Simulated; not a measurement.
# K on Ni(100): change of the work function, part 2 of 5

How does one ordered layer of K (hollow site) change the work function of Ni(100), and what dipole does each adsorbate carry?

Plane-wave DFT, PBE, built-in PAW.

So far: The structure; The clean slab.

**2. The clean slab (continued)**

Site moment by atom:

| atom | site moment (μB) |
| --- | --- |
| Ni1 | 0.763 |
| Ni2 | 0.693 |
| Ni3 | 0.696 |
| Ni4 | 0.758 |

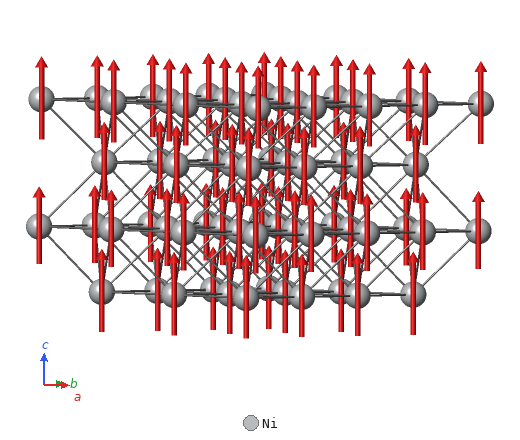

Site moment as arrows, the longest 0.763 μB. Up and down stand for the sign. Arrows give size and sign along the axis of quantisation, drawn up and down the page. 3×4×1 cells are drawn. Some periodic images of atoms are drawn too.

The relaxation took 3 steps and lowered the energy by 0.011 eV; the largest force on the free atoms ends at 0.016 eV/Å.

The work function of the upper face is 4.88 eV.

**3. The covered slab**

System of this step: KNi16 (K/Ni(100)). The cell holds 17 atoms: 16 Ni and 1 K. Cell: a = 4.978 Å, b = 4.978 Å, c = 26.184 Å, α = 90.0°, β = 90.0°, γ = 90.0°. Vacuum lies along c.

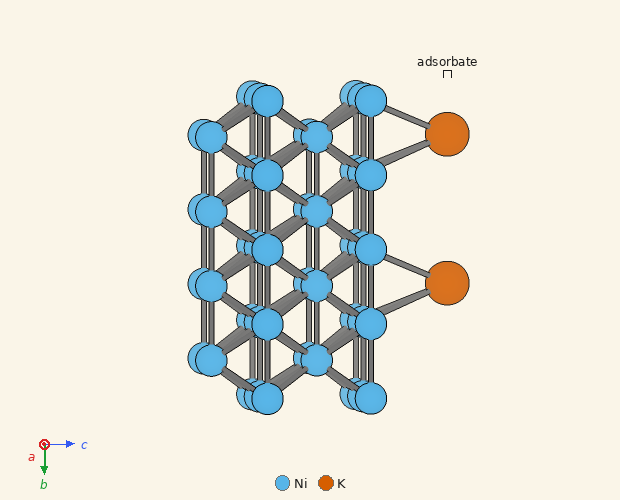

The cell of this step (nickel blue, potassium orange). 1×2×1 cells are drawn. Some periodic images of atoms are drawn too.

The clean slab as it ended is repeated in the plane and the adsorbate is set on one face; the cell's size fixes the coverage, and the k-mesh shrinks with it to keep the sampling density about even. Adsorbate and upper layers relax, since the dipole depends on the height.

Input file input.yaml:

```yaml
crystal:
  lattice:
    - [4.9780317396, 0.0, 0.0]
    - [0.0, 4.9780317396, 0.0]
    - [0.0, 0.0, 26.183726464]
  atoms:
    - { symbol: Ni, position: [0.25, 0.25, 0.3437249473], spin: 0.76 }
    - { symbol: Ni, position: [0.0, 0.0, 0.4109422704], spin: 0.69 }
    - { symbol: Ni, position: [0.25, 0.25, 0.4790054992], spin: 0.7 }
    - { symbol: Ni, position: [0.0, 0.0, 0.5436820319], spin: 0.76 }
    - { symbol: Ni, position: [0.25, 0.75, 0.3437249473], spin: 0.76 }
    - { symbol: Ni, position: [0.0, 0.5, 0.4109422704], spin: 0.69 }
    - { symbol: Ni, position: [0.25, 0.75, 0.4790054992], spin: 0.7 }
    - { symbol: Ni, position: [0.0, 0.5, 0.5436820319], spin: 0.76 }
    - { symbol: Ni, position: [0.75, 0.25, 0.3437249473], spin: 0.76 }
    - { symbol: Ni, position: [0.5, 0.0, 0.4109422704], spin: 0.69 }
    - { symbol: Ni, position: [0.75, 0.25, 0.4790054992], spin: 0.7 }
    - { symbol: Ni, position: [0.5, 0.0, 0.5436820319], spin: 0.76 }
    - { symbol: Ni, position: [0.75, 0.75, 0.3437249473], spin: 0.76 }
    - { symbol: Ni, position: [0.5, 0.5, 0.4109422704], spin: 0.69 }
    - { symbol: Ni, position: [0.75, 0.75, 0.4790054992], spin: 0.7 }
    - { symbol: Ni, position: [0.5, 0.5, 0.5436820319], spin: 0.76 }
    - { symbol: K, position: [0.25, 0.25, 0.6562750527] }
magnetization:
  spin_polarized: true
kpoints:
  mp_grid: { grid: [6, 6, 1] }
hamiltonian:
  xc: pbe
scf:
  occupations: { method: fermi_dirac, width: 0.1 }
  convergence: { dr2_threshold: 1.0e-08 }
efield:
  axis: 3
  dipole_correction: true
  ramp_position: 0.97
  ramp_width: 0.06
relax:
  f_tol: 0.02
  max_steps: 60
  constraints: [{ sites: [0, 1, 4, 5, 8, 9, 12, 13] }]
output:
  bader: true
  dos: { projected: true, e_range: [-8, 4] }
  write_potential: true
  write_density: true
  volumetric_format: npy
  elf: true
```

On the command line:

```console
$ dft run input.yaml --threads 4 --pin off --max-ram 12288MiB --backend cpu --events-out ev --progress --plain --runs-dir out
```

Numbers of over 12 decimals in the logs are rounded to 6 here.

The log of the run:

```text
[...]
Crystal: 17 atoms, lattice volume = 648.854 Å³
Basis set: ecut = 420 eV, 12731 PW (Γ), exchange–correlation on 72×72×360 points (8 copies of the dense FFT grid, shifted against one another)
Bands: 186, of which v1, the nominal top of the filled ones, is band 149 counted from 1 (148 counted from 0)
Symmetry: 8 space group operations
k-points: 10 of 36
[...]
Starting moments: Σ|m| = 11.64 μB on 16 of 17 sites
[...]
SCF iter   1: F=—  HF=-94952.886734 eV  |F-HF|=—  |Δ(HF+E_count)|=         —  Δρ=1.97e-2 (↑1.33e-2 ↓1.97e-2)  dr2=2.34e1  dr2_m=7.76e-1  M=12.021 μB ∫|m|=12.587 μB  β_m=1.00  ethr=3.10e-3  p=-0.000 e·Å  D=-9.04e-7 V/Å  ΔV_dip=0.00 eV  dr2_dipole=1.40e0  V_vac-E_F(+/−)=7.05/7.05 eV  ⟨swp⟩=10.9  Hψ=19470  notcnv=0  defer=211
[...]
SCF iter  21: F=-94967.762171 eV  HF=-94967.762171 eV  |F-HF|=2.74e-9  |Δ(HF+E_count)|=  1.31e-10  Δρ=6.09e-7 (↑3.23e-7 ↓6.09e-7)  dr2=4.62e-9  dr2_m=1.58e-10  M=10.722 μB ∫|m|=12.271 μB  ethr=2.57e-12  p=0.394 e·Å  D=1.10e-1 V/Å  ΔV_dip=-2.88 eV  dr2_dipole=1.40e-11  V_vac-E_F(+/−)=2.02/4.90 eV  ⟨swp⟩=15.5  Hψ=29719  notcnv=0
SCF 1 converged in 21 iterations: F = -94967.762171 eV  dr2 = 4.62e-9
[...]
relax step   1: F+E_penalty+E_count = -94967.76217110 eV  Δ(F+E_penalty+E_count) = +0.000e0 eV  max|allowed force component| = 3.728e-1 eV/Å  Δτ_max = 0.0000 Å  (21 SCF iters, accepted)
[...]
SCF iter  13: F=-94967.785215 eV  HF=-94967.785215 eV  |F-HF|=6.40e-9  |Δ(HF+E_count)|=   2.24e-9  Δρ=7.88e-7 (↑4.95e-7 ↓7.88e-7)  dr2=6.80e-9  dr2_m=2.18e-10  M=10.703 μB ∫|m|=12.253 μB  ethr=2.53e-12  p=0.400 e·Å  D=1.12e-1 V/Å  ΔV_dip=-2.92 eV  dr2_dipole=3.71e-10  V_vac-E_F(+/−)=1.97/4.90 eV  ⟨swp⟩=10.9  Hψ=26639  notcnv=0
SCF 2 converged in 13 iterations: F = -94967.785215 eV  dr2 = 6.80e-9
relax step   2: F+E_penalty+E_count = -94967.78521495 eV  Δ(F+E_penalty+E_count) = -2.304e-2 eV  max|allowed force component| = 2.972e-1 eV/Å  Δτ_max = 0.0628 Å  (13 SCF iters, accepted)
SCF iter   1: F=—  HF=-94967.820902 eV  |F-HF|=—  |Δ(HF+E_count)|=         —  Δρ=1.66e-3 (↑7.44e-4 ↓1.66e-3)  dr2=7.01e-2  dr2_m=5.26e-3  M=10.629 μB ∫|m|=12.193 μB  β_m=1.00  ethr=1.59e-4  p=0.400 e·Å  D=1.12e-1 V/Å  ΔV_dip=-2.92 eV  dr2_dipole=1.69e-3  V_vac-E_F(+/−)=1.99/4.91 eV  ⟨swp⟩=6.7  Hψ=10207  notcnv=0  defer=314
[...]
SCF iter  14: F=-94967.815684 eV  HF=-94967.815684 eV  |F-HF|=9.01e-9  |Δ(HF+E_count)|=   1.54e-9  Δρ=7.51e-7 (↑3.03e-7 ↓7.51e-7)  dr2=8.87e-9  dr2_m=4.01e-10  M=10.629 μB ∫|m|=12.178 μB  ethr=1.88e-12  p=0.421 e·Å  D=1.17e-1 V/Å  ΔV_dip=-3.08 eV  dr2_dipole=1.26e-9  V_vac-E_F(+/−)=1.82/4.90 eV  ⟨swp⟩=11.7  Hψ=25522  notcnv=0
SCF 3 converged in 14 iterations: F = -94967.815684 eV  dr2 = 8.87e-9
relax step   3: F+E_penalty+E_count = -94967.81568423 eV  Δ(F+E_penalty+E_count) = -3.047e-2 eV  max|allowed force component| = 3.502e-2 eV/Å  Δτ_max = 0.1949 Å  (14 SCF iters, accepted)
SCF iter   1: F=—  HF=-94967.816206 eV  |F-HF|=—  |Δ(HF+E_count)|=         —  Δρ=1.90e-4 (↑1.29e-4 ↓1.90e-4)  dr2=1.59e-3  dr2_m=7.06e-5  M=10.637 μB ∫|m|=12.185 μB  β_m=1.00  ethr=2.16e-6  p=0.421 e·Å  D=1.17e-1 V/Å  ΔV_dip=-3.08 eV  dr2_dipole=1.47e-4  V_vac-E_F(+/−)=1.82/4.90 eV  ⟨swp⟩=3.0  Hψ=7306  notcnv=0  defer=329
[...]
SCF iter  14: F=-94967.816131 eV  HF=-94967.816131 eV  |F-HF|=1.37e-9  |Δ(HF+E_count)|=  3.20e-10  Δρ=3.50e-7 (↑1.50e-7 ↓3.50e-7)  dr2=1.40e-9  dr2_m=7.57e-11  M=10.635 μB ∫|m|=12.184 μB  ethr=1.00e-12  p=0.419 e·Å  D=1.17e-1 V/Å  ΔV_dip=-3.06 eV  dr2_dipole=4.66e-11  V_vac-E_F(+/−)=1.84/4.90 eV  ⟨swp⟩=10.2  Hψ=22983  notcnv=0
SCF 4 converged in 14 iterations: F = -94967.816131 eV  dr2 = 1.40e-9
relax step   4: F+E_penalty+E_count = -94967.81613124 eV  Δ(F+E_penalty+E_count) = -4.470e-4 eV  max|allowed force component| = 1.104e-2 eV/Å  Δτ_max = 0.0167 Å  (14 SCF iters, accepted)
NSCF: frozen V_eff on 10 k-points
[...]
SCF converged after 14 iterations
Magnetization: 10.6349 μB (153.8174 up, 143.1826 down)
Absolute magnetization: 12.1951 μB (∫|ρ↑−ρ↓|, with the PAW one-centre terms)
[...]
Per-site moments (μB) at R_I (Å): [(0.764227, 1.026719), (0.692893, 1.026719), (0.687829, 1.010914), (0.685184, 1.010243), (0.765927, 1.026719), (0.692893, 1.026719), (0.679117, 1.010243), (0.685184, 1.010243), (0.765927, 1.026719), (0.692893, 1.026719), (0.679117, 1.010243), (0.685184, 1.010243), (0.764335, 1.026719), (0.692893, 1.026719), (0.679010, 1.010844), (0.685184, 1.010243), (-0.00955854, 1.329942)]
Free energy (F): -94967.816131 eV
[...]
Internal energy: -94966.862348 eV  (E = F + TS)
E sigma→0 (E₀):  -94967.339240 eV
Entropy (-TS):   -0.953783 eV (-56.105 meV/atom)
Fermi energy:    2.951977 eV
Dipole field:    D = 0.116861 V/Å  (p = 0.419040 e·Å, saw-weighted, corrected)
Work function:   Φ+ = 1.8398 eV   Φ− = 4.8998 eV
[...]
--- Forces (eV/Å), atoms counted from 1 ---
  atom   1  Ni     0.00000000     0.00000000     0.32942825
  atom   2  Ni     0.01200318     0.01200318    -0.32528670
  atom   3  Ni    -0.00000000     0.00000000     0.00931109
  atom   4  Ni    -0.00437535    -0.00437535    -0.00032197
  atom   5  Ni     0.00000000     0.00000000     0.32543915
  atom   6  Ni     0.01200318    -0.01200318    -0.32528670
  atom   7  Ni    -0.00000000     0.00000000     0.00112823
  atom   8  Ni    -0.00437535     0.00437535    -0.00032197
  atom   9  Ni     0.00000000     0.00000000     0.32543915
  atom  10  Ni    -0.01200318     0.01200318    -0.32528670
  atom  11  Ni     0.00000000     0.00000000     0.00112823
  atom  12  Ni     0.00437535    -0.00437535    -0.00032197
  atom  13  Ni    -0.00000000     0.00000000     0.32879237
  atom  14  Ni    -0.01200318    -0.01200318    -0.32528670
  atom  15  Ni     0.00000000     0.00000000    -0.01103920
  atom  16  Ni     0.00437535     0.00437535    -0.00032197
  atom  17  K     -0.00000000     0.00000000    -0.00721460
  max |Σ_I F_I| component: 2.20e-5 eV/Å
--- Band table (eV; the first three rows and the last of 20) ---
  k-point 0 ↑: bands = [... 145 lower, 2.4004, 2.4053, 2.4053, 2.4847, 2.5145, 2.7551, 2.7754, 3.2414, ... 33 higher]
  k-point 1 ↑: bands = [... 145 lower, 2.3614, 2.3730, 2.3960, 2.4144, 2.4333, 2.6149, 2.6370, 2.7412, ... 33 higher]
  k-point 2 ↑: bands = [... 145 lower, 2.2834, 2.3381, 2.3406, 2.3410, 2.3836, 2.4296, 2.4317, 2.4540, ... 33 higher]
  k-point 9 ↓: bands = [... 145 lower, 2.7732, 2.7773, 2.7804, 3.2306, 3.2306, 3.2319, 3.2367, 3.3349, ... 33 higher]
--- Relaxed structure (4 steps of the walk, 4 accepted, 0 SCFs on fresh bases) ---
  F+E_penalty+E_count = -94967.81613124 eV   max|allowed force component| = 1.104e-2 eV/Å
  atoms:
    - { symbol: Ni, position: [0.25, 0.25, 0.343725] }
    - { symbol: Ni, position: [0.0, 0.0, 0.4109422704] }
    - { symbol: Ni, position: [0.25, 0.25, 0.479277] }
    - { symbol: Ni, position: [-0.00110385, -0.00110385, 0.544100] }
    - { symbol: Ni, position: [0.25, 0.750000, 0.343725] }
    - { symbol: Ni, position: [0.0, 0.5, 0.4109422704] }
    - { symbol: Ni, position: [0.25, 0.750000, 0.479059] }
    - { symbol: Ni, position: [-0.00110385, 0.501104, 0.544100] }
    - { symbol: Ni, position: [0.750000, 0.25, 0.343725] }
    - { symbol: Ni, position: [0.5, 0.0, 0.4109422704] }
    - { symbol: Ni, position: [0.750000, 0.25, 0.479059] }
    - { symbol: Ni, position: [0.501104, -0.00110385, 0.544100] }
    - { symbol: Ni, position: [0.750000, 0.750000, 0.343725] }
    - { symbol: Ni, position: [0.5, 0.5, 0.4109422704] }
    - { symbol: Ni, position: [0.750000, 0.750000, 0.478673] }
    - { symbol: Ni, position: [0.501104, 0.501104, 0.544100] }
    - { symbol: K, position: [0.25, 0.25, 0.647075] }
--- Bader charges: 17 sites ---
  site symbol  charge [e]  shift [e]    m [muB]
     0     Ni     -0.0154     0.0001     0.7247
     1     Ni      0.0144     0.0000     0.6536
     2     Ni      0.0117     0.0000     0.6481
     3     Ni     -0.1588     0.0000     0.6370
     4     Ni     -0.0149     0.0001     0.7264
     5     Ni      0.0144     0.0000     0.6536
     6     Ni      0.0081     0.0000     0.6394
     7     Ni     -0.1588     0.0000     0.6370
     8     Ni     -0.0149     0.0001     0.7264
     9     Ni      0.0144     0.0000     0.6536
    10     Ni      0.0081     0.0000     0.6394
    11     Ni     -0.1589     0.0000     0.6370
    12     Ni     -0.0146     0.0000     0.7246
    13     Ni      0.0144     0.0000     0.6536
    14     Ni      0.0071     0.0000     0.6396
    15     Ni     -0.1589     0.0000     0.6370
    16      K      0.6027     0.0000     0.0037
  estimated error of the sums over rays = 4.1e-4 e
```

The job ended after 10 min (4 threads of Arm Neoverse V1, shared host; peak memory 3.9 GiB).

The steps of the relaxation:

| step | energy less that of the first step (eV) | largest force component (eV/Å) |
| --- | --- | --- |
| 1 | 0.0000 | 0.3728 |
| 2 | -0.0230 | 0.2972 |
| 3 | -0.0535 | 0.0350 |
| 4 | -0.0540 | 0.0110 |

Forces are held to the 8 operations that the run works with; a distortion that breaks them can't arise in this run.

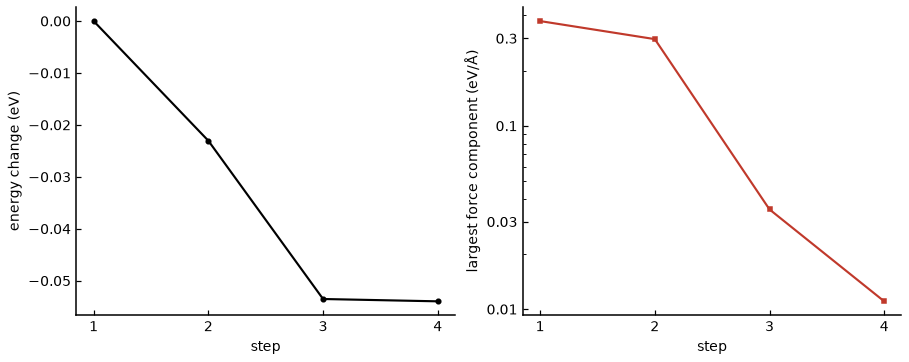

Energy and largest force along the relaxation.

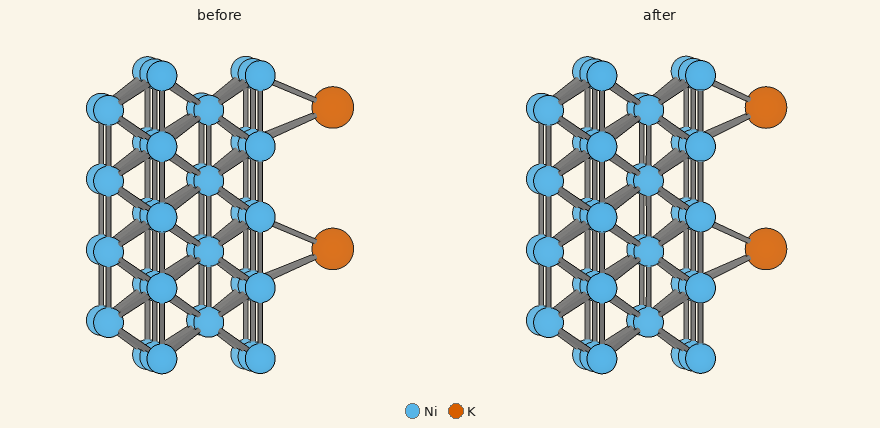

The structure before and after the relaxation, drawn at the same scale.

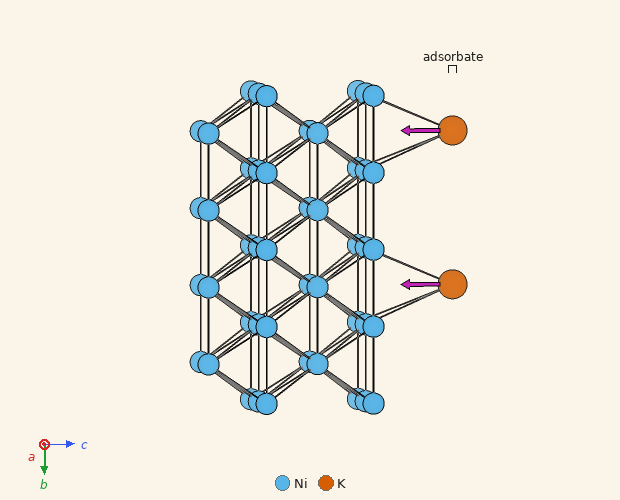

Displacements in the relaxation, exaggerated; the longest in the cell stands for 0.24 Å. 1×2×1 cells are drawn. Some periodic images of atoms are drawn too.

The atoms that moved most (Å):

```csv
atom,dx,dy,dz,length
K17,0.000,0.000,-0.241,0.241
Ni16,0.005,0.005,0.011,0.013
Ni12,0.005,-0.005,0.011,0.013
Ni8,-0.005,0.005,0.011,0.013
Ni4,-0.005,-0.005,0.011,0.013
Ni15,0.000,0.000,-0.009,0.009
Ni3,0.000,0.000,0.007,0.007
```

This step gave:

```yaml
energy_at_zero_smearing: -94967.3392 eV
total_moment: 10.63 μB
work_function_upper_face: 1.840 eV
work_function_lower_face: 4.900 eV
dipole_along_the_normal: 0.4190 e·Å
step_between_the_vacuum_levels: -3.060 eV
```

Running mean over 1.76 Å of the planar mean; the ramp of the sawtooth is left out. The electron's electrostatic potential energy less the Fermi level by z:

```
z (Å)  electron's electrostatic potential energy less the Fermi level (eV)
    4                                                                 4.90
    6                                                                 4.86
    8                                                                -1.70
   10                                                                -10.3
   12                                                                -10.2
   14                                                                -10.4
   16                                                                0.921
   18                                                              -0.0261
   20                                                                 1.69
   22                                                                 1.83
```

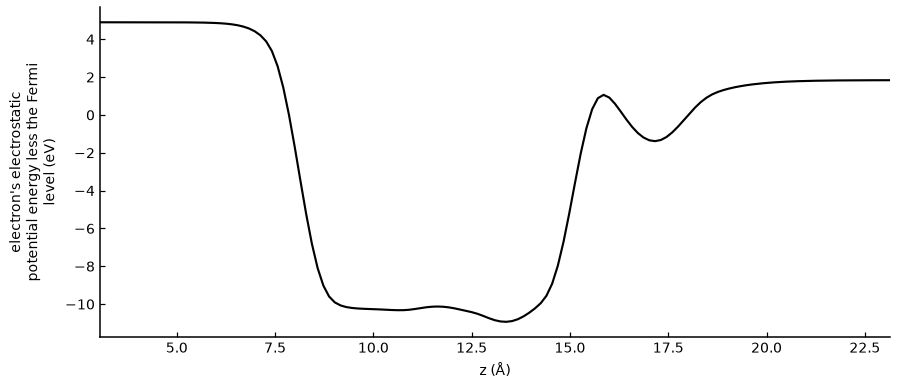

Electron's electrostatic potential energy less the Fermi level against z.

The density of states has structure finer than the step of the table below, so its rows give means over 0.5 eV, whole bins alone (the curve runs from -8 to 1.98 eV). Peaks (eV: height): total -2.77: 50.4, -2.20: 63.1, -1.65: 69.1, -1.53: 60.6, -1.20: 63.7, -0.93: 78.7, -0.60: 73.1; up -2.20: 48.4, -1.71: 33.4, -1.65: 45.9, -1.35: 29.1, -1.20: 32.9, -0.84: 41.9, -0.60: 50.7; down -2.77: 34.0, -1.53: 35.2, -1.20: 30.8, -0.93: 55.3, -0.66: 35.3, -0.45: 32.4, -0.15: 35.8.

Table of density of states by energy, zero at the Fermi level; means over each step; values in states/eV a cell:

```
energy (eV)  total     up   down
       -7.5   1.05  0.527  0.519
       -7.0   1.18  0.590  0.587
       -6.5   2.44   1.23   1.22
       -6.0   2.30   1.20   1.10
       -5.5   3.15   1.67   1.47
       -5.0   4.10   2.30   1.80
       -4.5   9.01   6.05   2.96
       -4.0   18.7   12.1   6.58
       -3.5   22.7   13.6   9.13
       -3.0   27.3   14.1   13.2
       -2.5   31.6   19.3   12.3
       -2.0   38.2   22.2   16.0
       -1.5   46.7   25.0   21.7
       -1.0   54.0   30.6   23.4
       -0.5   41.4   17.2   24.2
        0.0   29.9   3.57   26.3
        0.5   13.2   2.92   10.2
        1.0   7.32   3.77   3.55
        1.5   7.18   3.32   3.86
```

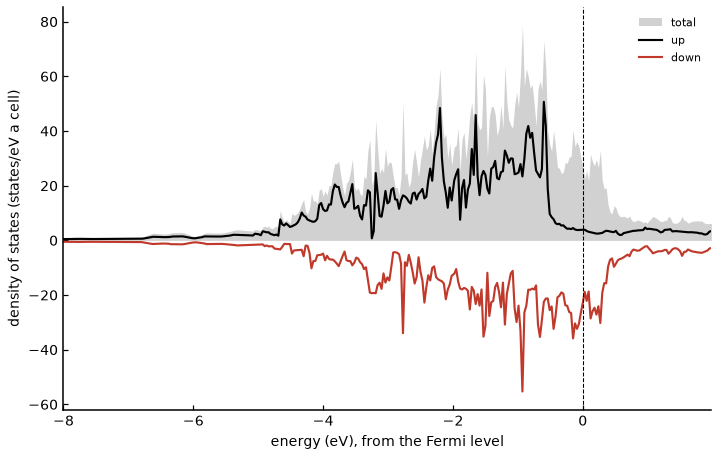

Density of states, plotted against energy. Down spins are drawn negative.

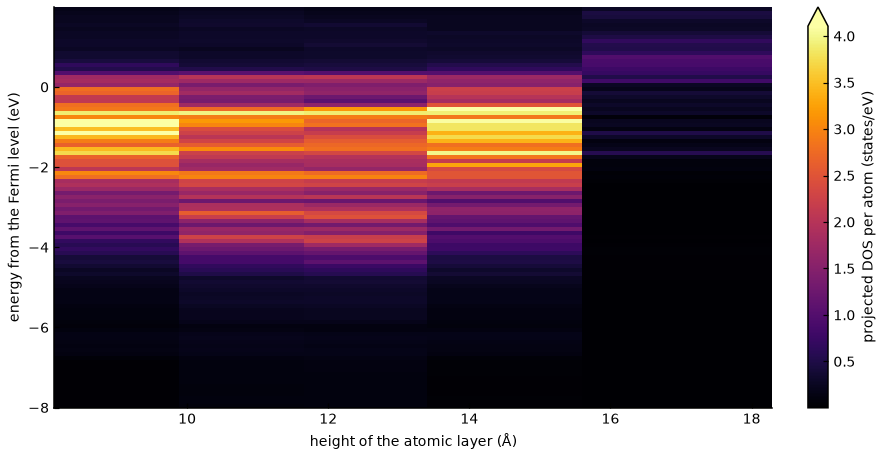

Projected DOS per atom over height of the atomic layer and energy from the Fermi level. Layers: Ni4 Ni4 Ni4 Ni4 K from below.

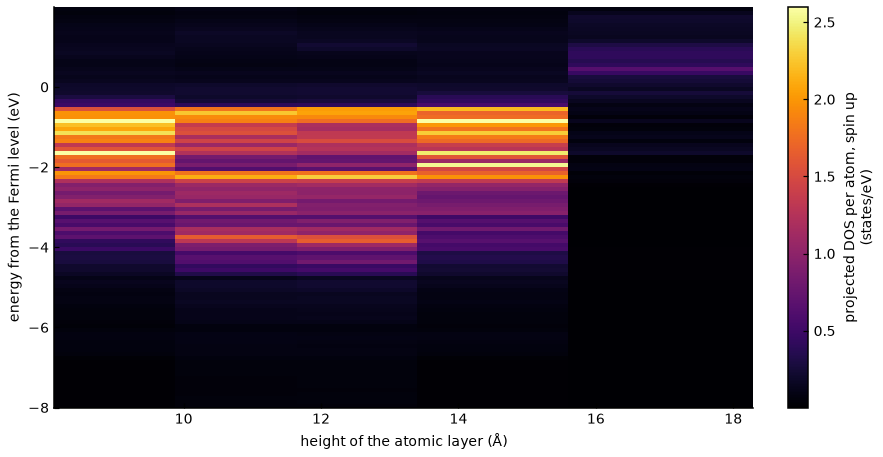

Projected DOS per atom, spin up over height of the atomic layer and energy from the Fermi level. Layers: Ni4 Ni4 Ni4 Ni4 K from below.

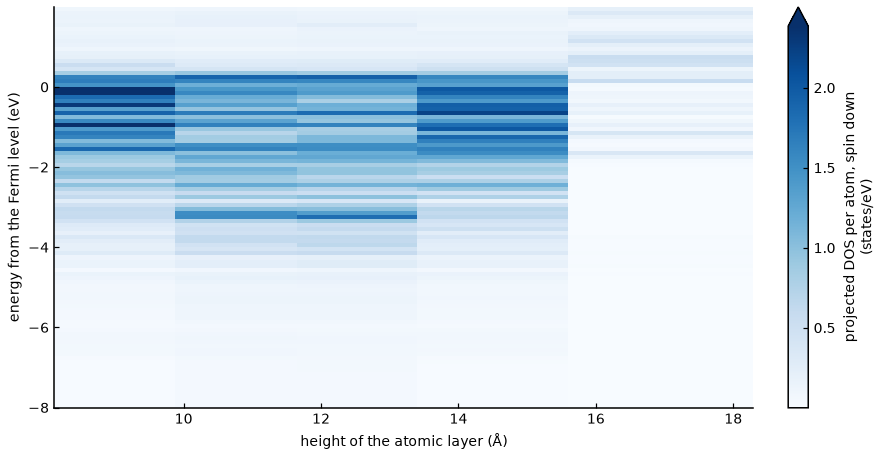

Projected DOS per atom, spin down over height of the atomic layer and energy from the Fermi level. Layers: Ni4 Ni4 Ni4 Ni4 K from below.

(Continued in part 3 of 5.)

[Logs are printed without paths, hosts, clocks, repeated set-up lines and the standing remarks that a program may print on its own settings, such as how far it seeks lower states.]

[Hosts, paths, dates, database ids (printed as entryN), source tags and the programs' standing remarks are cut or masked in the printed files.]

[Maps of the electrostatic potential energy from the program leave out the sawtooth potential of an applied field or a dipole correction, so their vacuum need not be flat; planar profiles and work functions include it.]
